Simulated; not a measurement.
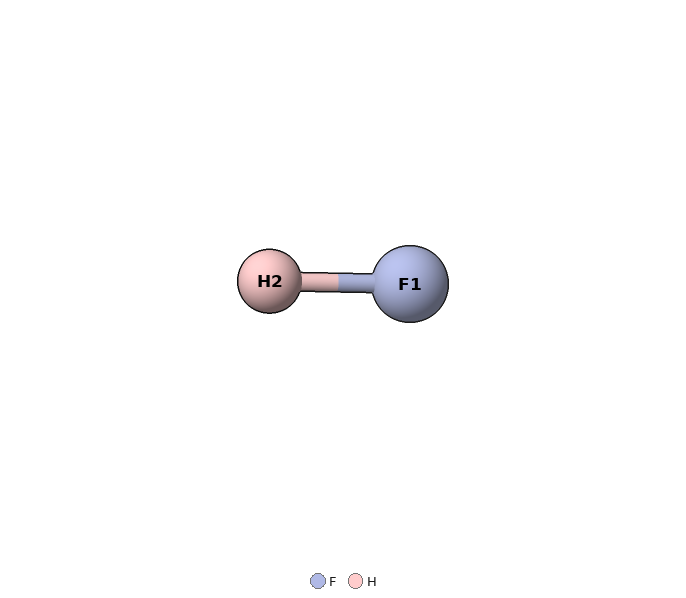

Computed geometry: PBE0-D4/def2-TZVP optimisation.

Give the bond lengths.

| bond | length (Å) |
| --- | --- |
| F1–H2 | 0.920 |

Time and hardware: the PBE0-D4/def2-TZVP relaxation behind this (2 atoms in its input) took 0.35 s of wall time on 8 threads of Arm Neoverse V1. The host was shared, and the program was a development build.
